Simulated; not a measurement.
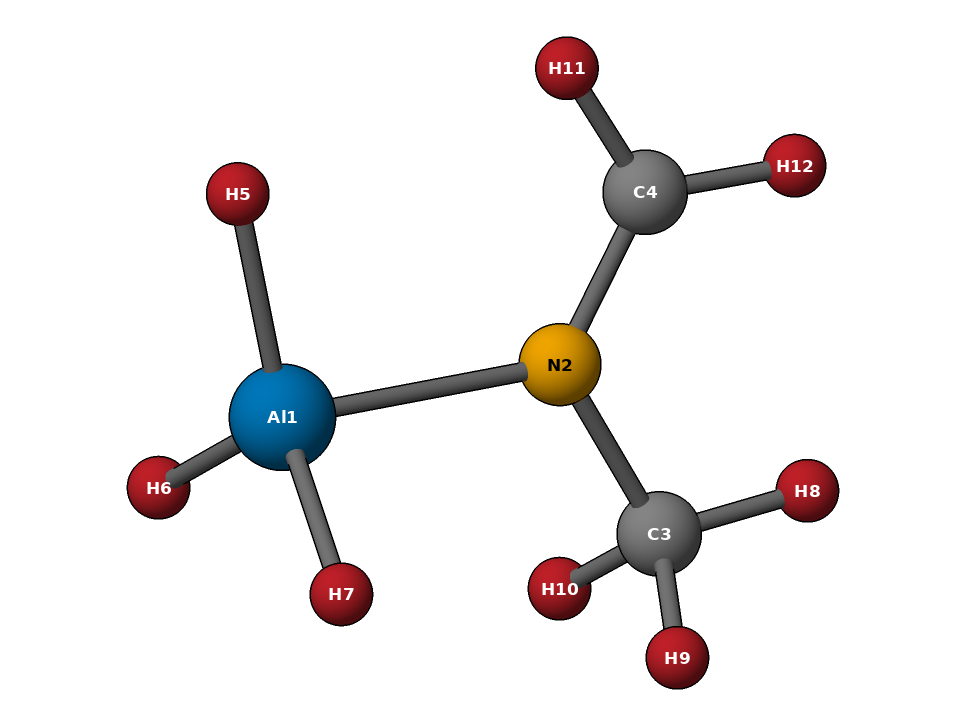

The questions are on Mulliken charges. The geometry was computed by an optimisation with PBE0-D4/def2-TZVP. Method: RKS PBE0-D4/def2-TZVP.

Give the Mulliken charges atom by atom.

```json
{"atom": "Al1", "value (e)": "0.14"}
{"atom": "N2", "value (e)": "−0.02"}
{"atom": "C3", "value (e)": "−0.30"}
{"atom": "C4", "value (e)": "−0.10"}
{"atom": "H5", "value (e)": "−0.18"}
{"atom": "H6", "value (e)": "−0.16"}
{"atom": "H7", "value (e)": "−0.16"}
{"atom": "H8", "value (e)": "0.12"}
{"atom": "H9", "value (e)": "0.17"}
{"atom": "H10", "value (e)": "0.17"}
{"atom": "H11", "value (e)": "0.18"}
{"atom": "H12", "value (e)": "0.14"}
```

Mulliken values depend strongly on the basis set and can even reverse the polarity of a bond.

A run of the PBE0-D4/def2-TZVP vibrational analysis behind this (12 atoms in its input) needed 1.7 min of wall time on 4 threads of Arm Neoverse V2. The host was shared with other jobs. The program was a development build.
